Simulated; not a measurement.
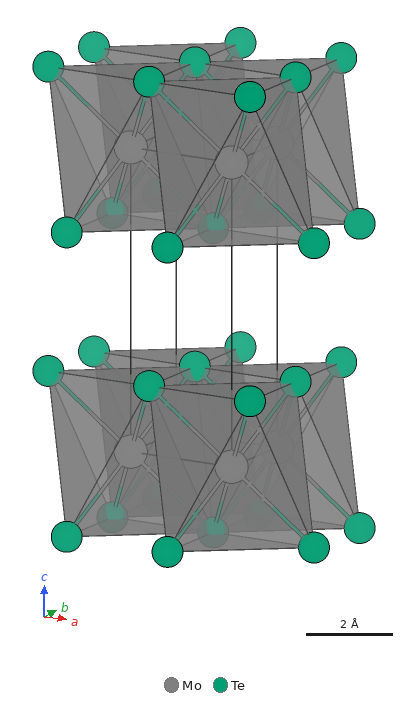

The input geometry (polyhedral view of the cell of the calculation, seen slightly off an axis; polyhedra are completed across the faces of the cell). An atom can appear more than once, as a periodic image.

**Run report: MoTe2, single-point calculation**

MoTe2 (P-3m1, 3 atoms in the cell), set up with DFT, PBEsol, plane waves, PAW.

The structure was built on a prototype by a generator. The geometry comes from this level: r2scan-rvv10.

**Input file**
```yaml
crystal:
  lattice:
    - [3.5194545161, 0.0, 0.0]
    - [-1.759727258, 3.0479370184, 0.0]
    - [0.0, 0.0, 7.2144528824]
  atoms:
    - { symbol: Mo, position: [0.0, 0.0, 0.0] }
    - { symbol: Te, position: [0.3333333333, 0.6666666667, 0.253415608] }
    - { symbol: Te, position: [0.6666666667, 0.3333333333, 0.746584392] }
kpoints:
  mp_grid: { grid: [12, 12, 4] }
hamiltonian:
  xc: pbesol
scf:
  occupations: { method: fermi_dirac, width: 0.02 }
output:
  optics:
    e_range: [12, 0]
    de: 0.05
    sigma: 0.03
    scissors: 0
    scheme: fermi_dirac
    drude_damping: 0.05
    bands: { spectra_wanted_up_to: 6 }
```

Hardware: 4 threads of Arm Neoverse V1, 24 GiB of memory available, shared host.

Launched with:
```bash
dft run input.yaml --threads 4 --pin off --max-ram 3686MiB --backend cpu --events-out ev --progress --plain --runs-dir out
```

**What the program printed**
```
Error: invalid value for `output.optics.e_range`: [12, 0] eV must be finite with min < max
```

**What the run reported**

```json
{"quantity": "outcome", "value": "refused by the program"}
{"quantity": "space group (tolerance 0.01 Å)", "value": "P-3m1 (164)"}
```

**Diagnosis**

Some settings of this run were drawn to be unusual or wrong. The program refused the input: “invalid value for `output.optics.e_range`: [12, 0] eV must be finite with min < max”

The run behind this (3 atoms in its input) lasted 0.1 s of wall time on 4 threads of Arm Neoverse V1. The machine was shared, so the time is rough. The program was a development build.
